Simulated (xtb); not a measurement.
## C₂H₆B₂N: geometry relaxation (part 1 of 3)

System: C₂H₆B₂N, multiplicity 2, SMILES BN(B)C=[CH].
Method: GFN2-xTB (xtb 6.7.1 later snapshot).

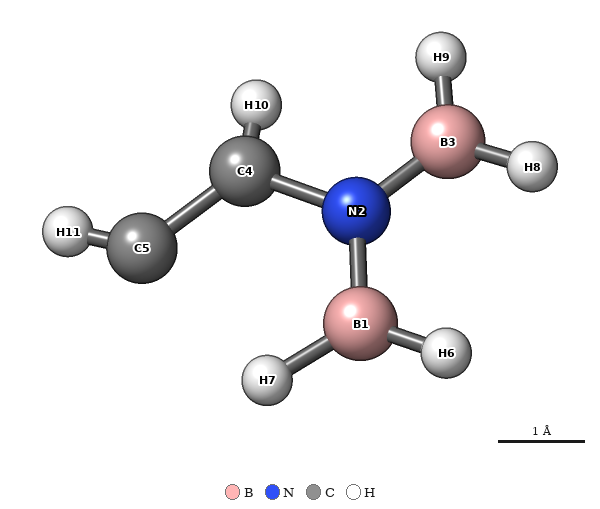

Figure 1. The starting structure (ball-and-stick view, seen at a tilt; atoms are numbered from 1 in the order of the input).

Input (input.xyz)
```
11
C2H6B2N
B     -0.64006000    -0.00436000    -1.33860000
N     -0.40256000    -0.03804000     0.10380000
B     -1.32722000    -0.35620000     1.05483000
C      1.02208000     0.11595000     0.63426000
C      2.15955000     0.27140000    -0.33014000
H     -1.74876000    -0.08957000    -1.74312000
H      0.36324000     0.23788000    -2.09197000
H     -2.43005000    -0.40154000     0.69146000
H     -1.12397000    -0.33050000     2.11955000
H      1.01775000     0.02168000     1.50596000
H      3.05860000     0.44251000    -0.13446000
```

File xcontrol
```
$chrg 0
$spin 1
$opt
   engine=lbfgs
$end
```

Command:
```bash
xtb input.xyz --opt tight --input xcontrol > xtb.out
```

Log
```
* xtb version 6.7.1
   ID    Z sym.   atoms
    1    5 B      1, 3
    2    7 N      2
    3    6 C      4, 5
    4    1 H      6-11

           -------------------------------------------------
          |                Calculation Setup                |
           -------------------------------------------------

          program call               : xtb input.xyz --opt tight --input xcontrol
          coordinate file            : input.xyz
          omp threads                :                     1

           -------------------------------------------------
          |                 G F N 2 - x T B                 |
           -------------------------------------------------

      * Hamiltonian:
        H0-scaling (s, p, d)           1.850000    2.230000    2.230000
        zeta-weighting                 0.500000
      * Dispersion:
        s8                             2.700000
        a1                             0.520000
        a2                             5.000000
        s9                             5.000000
      * Repulsion:
        kExp                           1.500000    1.000000
        rExp                           1.000000
      * Coulomb:
        alpha                          2.000000
        third order                    shell-resolved
        anisotropic                    true
        a3                             3.000000
        a5                             4.000000
        cn-shift                       1.200000
        cn-exp                         4.000000
        max-rad                        5.000000

          ...................................................
          :                      SETUP                      :
          :.................................................:
          :  # basis functions                  26          :
          :  # atomic orbitals                  26          :
          :  # shells                           16          :
          :  # electrons                        25          :
          :  max. iterations                   250          :
          :  Hamiltonian                  GFN2-xTB          :
          :  restarted?                      false          :
          :  GBSA solvation                  false          :
          :  PC potential                    false          :
          :  electronic temp.          300.0000000     K    :
          :  accuracy                    1.0000000          :
          :  -> integral cutoff          0.2500000E+02      :
          :  -> integral neglect         0.1000000E-07      :
          :  -> SCF convergence          0.1000000E-05 Eh   :
          :  -> wf. convergence          0.1000000E-03 e    :
          :  Broyden damping             0.4000000          :
          :  net charge                          0          :
          :  unpaired electrons                  1          :
          ...................................................

 iter      E             dE          RMSdq      gap      omega  full diag
   1    -12.6010268 -0.126010E+02  0.107E+01    2.62       0.0  T
   2    -12.7586526 -0.157626E+00  0.730E+00    0.85       1.0  T
   3    -12.6647377  0.939149E-01  0.378E+00    2.94       1.0  T
   4    -12.6614396  0.329809E-02  0.347E+00    1.25       1.0  T
   5    -12.7827792 -0.121340E+00  0.880E-01    2.06       1.0  T
   6    -12.7882099 -0.543076E-02  0.376E-01    2.38       1.0  T
   7    -12.7882510 -0.410775E-04  0.240E-01    2.37       1.0  T
   8    -12.7885818 -0.330767E-03  0.358E-02    2.34       1.0  T
   9    -12.7885837 -0.195880E-05  0.188E-02    2.34       1.6  T
  10    -12.7885840 -0.230434E-06  0.123E-02    2.33       2.4  T
  11    -12.7885855 -0.152793E-05  0.412E-03    2.34       7.3  T
  12    -12.7885856 -0.780875E-07  0.228E-03    2.34      13.2  T
  13    -12.7885856 -0.576939E-07  0.218E-04    2.34     138.2  T
  14    -12.7885856 -0.269702E-09  0.682E-05    2.34     442.4  T

   *** convergence criteria satisfied after 14 iterations ***

         #    Occupation            Energy/Eh            Energy/eV
      -------------------------------------------------------------
         1        2.0000           -0.6227927             -16.9471
       ...           ...                  ...                  ...
         7        2.0000           -0.4716867             -12.8352
         8        2.0000           -0.4671596             -12.7121
         9        2.0000           -0.4433388             -12.0639
        10        2.0000           -0.4200875             -11.4312
        11        2.0000           -0.4123570             -11.2208
        12        2.0000           -0.3822464             -10.4015
        13        1.0000           -0.3465212              -9.4293 (HOMO)
        14                         -0.2606503              -7.0927 (LUMO)
        15                         -0.2493727              -6.7858
        16                         -0.1587832              -4.3207
        17                         -0.0199374              -0.5425
        18                          0.1449429               3.9441
       ...                                ...                  ...
        26                          0.8361166              22.7519
      -------------------------------------------------------------
                  HL-Gap            0.0858709 Eh            2.3367 eV
             Fermi-level           -0.3339848 Eh           -9.0882 eV

 SCC (total)                   0 d,  0 h,  0 min,  0.004 sec
 SCC setup                      ...        0 min,  0.000 sec (  1.374%)
 Dispersion                     ...        0 min,  0.000 sec (  1.068%)
 classical contributions        ...        0 min,  0.000 sec (  0.182%)
 integral evaluation            ...        0 min,  0.000 sec ( 11.044%)
 iterations                     ...        0 min,  0.003 sec ( 60.293%)
 molecular gradient             ...        0 min,  0.001 sec ( 24.304%)
 printout                       ...        0 min,  0.000 sec (  1.452%)

         :::::::::::::::::::::::::::::::::::::::::::::::::::::
         ::                     SUMMARY                     ::
         :::::::::::::::::::::::::::::::::::::::::::::::::::::
         :: total energy             -12.540429465355 Eh    ::
         :: gradient norm              0.551418561377 Eh/a0 ::
         :: HOMO-LUMO gap              2.336666978013 eV    ::
         ::.................................................::
         :: SCC energy               -12.788581569408 Eh    ::
         :: -> isotropic ES            0.042356890072 Eh    ::
         :: -> anisotropic ES          0.007514479246 Eh    ::
         :: -> anisotropic XC          0.005992664391 Eh    ::
         :: -> dispersion             -0.005844609583 Eh    ::
         :: repulsion energy           0.248152104054 Eh    ::
         :: add. restraining           0.000000000000 Eh    ::
         :: total charge               0.000000000000 e     ::
         :::::::::::::::::::::::::::::::::::::::::::::::::::::

      -----------------------------------------------------------
     |                       L-ANC optimizer                     |
      -----------------------------------------------------------
          low memory version by Sebastian Ehlert

          ...................................................
          :                      SETUP                      :
          :.................................................:
          :   energy convergence        0.1000000E-05 Eh    :
          :   grad. convergence         0.8000000E-03 Eh/a0 :
          :   optimization log               true           :
          :   writing optlog all                1     steps :
          :   Hessian reset                    20     steps :
          :   maximium step len.        1.0000000     a0    :
          :   LBFGS images                     20           :
          ...................................................
 * calculating model hessian...
Using Lindh-Hessian (1995)
 Shifting diagonal of input Hessian by    1.0000000000000000E-002
 Lowest  eigenvalues of input Hessian
    0.000000    0.000000    0.000000    0.000000    0.000000    0.000000
    0.012418    0.014800    0.017674    0.017920    0.021189    0.028283
    0.042206    0.047807    0.051204    0.061977    0.074916    0.108780
 Highest eigenvalues
    0.977501    1.099556    1.324747    1.579092    1.722214    1.890173

........................................................................
.............................. CYCLE    1 ..............................
........................................................................

 iter      E             dE          RMSdq      gap      omega  full diag
   1    -12.8215725 -0.128216E+02  0.662E-01    2.29       0.0  T
   2    -12.8214130  0.159527E-03  0.503E-01    2.25       1.0  T
   3    -12.8223568 -0.943742E-03  0.317E-01    2.38       1.0  T
   4    -12.8226919 -0.335117E-03  0.592E-02    2.30       1.0  T
   5    -12.8227197 -0.278078E-04  0.223E-02    2.33       1.4  T
   6    -12.8227232 -0.349962E-05  0.861E-03    2.33       3.5  T
   7    -12.8227233 -0.748311E-07  0.387E-03    2.32       7.8  T
   8    -12.8227233 -0.254106E-07  0.983E-04    2.32      30.7  T
   9    -12.8227233 -0.360993E-08  0.410E-04    2.32      73.5  T
     SCC iter.                  ...        0 min,  0.002 sec
     gradient                   ...        0 min,  0.001 sec
 * total energy  :   -12.6390019 Eh     change       -0.9857247E-01 Eh
   gradient norm :     0.1310092 Eh/a0  converged?    E=F G=F D=F
   step length   :     0.3348669 a0

........................................................................
.............................. CYCLE    2 ..............................
........................................................................

 iter      E             dE          RMSdq      gap      omega  full diag
   1    -12.8575692 -0.128576E+02  0.624E-01    2.13       0.0  T
   2    -12.8577082 -0.138992E-03  0.413E-01    2.07       1.0  T
   3    -12.8577861 -0.778606E-04  0.284E-01    2.18       1.0  T
   4    -12.8581195 -0.333458E-03  0.277E-02    2.12       1.1  T
   5    -12.8581236 -0.402949E-05  0.144E-02    2.13       2.1  T
   6    -12.8581239 -0.354780E-06  0.560E-03    2.13       5.4  T
   7    -12.8581240 -0.957344E-07  0.233E-03    2.13      13.0  T
   8    -12.8581240 -0.317273E-07  0.526E-04    2.13      57.3  T
   9    -12.8581240 -0.363070E-09  0.268E-04    2.13     112.3  T
     SCC iter.                  ...        0 min,  0.001 sec
     gradient                   ...        0 min,  0.001 sec
 * total energy  :   -12.6471913 Eh     change       -0.8189373E-02 Eh
   gradient norm :     0.0767504 Eh/a0  converged?    E=F G=F D=F
   step length   :     0.2695414 a0

........................................................................
.............................. CYCLE    3 ..............................
........................................................................

 iter      E             dE          RMSdq      gap      omega  full diag
   1    -12.8445293 -0.128445E+02  0.439E-01    2.16       0.0  T
   2    -12.8445508 -0.215304E-04  0.268E-01    2.10       1.0  T
   3    -12.8444382  0.112600E-03  0.110E-01    2.15       1.0  T
   4    -12.8445614 -0.123237E-03  0.201E-02    2.10       1.5  T
   5    -12.8445634 -0.196031E-05  0.814E-03    2.11       3.7  T
   6    -12.8445635 -0.601994E-07  0.452E-03    2.11       6.7  T
   7    -12.8445636 -0.112616E-06  0.574E-04    2.11      52.5  T
   8    -12.8445636 -0.187029E-09  0.227E-04    2.11     132.6  T
     SCC iter.                  ...        0 min,  0.001 sec
     gradient                   ...        0 min,  0.001 sec
 * total energy  :   -12.6499826 Eh     change       -0.2791303E-02 Eh
   gradient norm :     0.0190101 Eh/a0  converged?    E=F G=F D=F
   step length   :     0.1752849 a0

........................................................................
.............................. CYCLE    4 ..............................
........................................................................

 iter      E             dE          RMSdq      gap      omega  full diag
   1    -12.8443579 -0.128444E+02  0.120E-01    2.09       0.0  T
   2    -12.8443585 -0.594094E-06  0.758E-02    2.07       1.0  T
   3    -12.8443463  0.121227E-04  0.586E-02    2.09       1.0  T
   4    -12.8443681 -0.217441E-04  0.415E-03    2.07       7.3  T
   5    -12.8443681 -0.195160E-07  0.213E-03    2.08      14.1  T
   6    -12.8443681 -0.776796E-08  0.942E-04    2.08      32.0  T
   7    -12.8443681 -0.382980E-08  0.257E-04    2.08     117.5  T
     SCC iter.                  ...        0 min,  0.001 sec
     gradient                   ...        0 min,  0.001 sec
 * total energy  :   -12.6503589 Eh     change       -0.3763056E-03 Eh
   gradient norm :     0.0095505 Eh/a0  converged?    E=F G=F D=F
   step length   :     0.0627676 a0

........................................................................
.............................. CYCLE    5 ..............................
........................................................................
```

Run time: the xtb run behind this (11 atoms in its input) took 0.05 s of wall time on one thread of Arm Neoverse V1. The host was shared with other jobs.
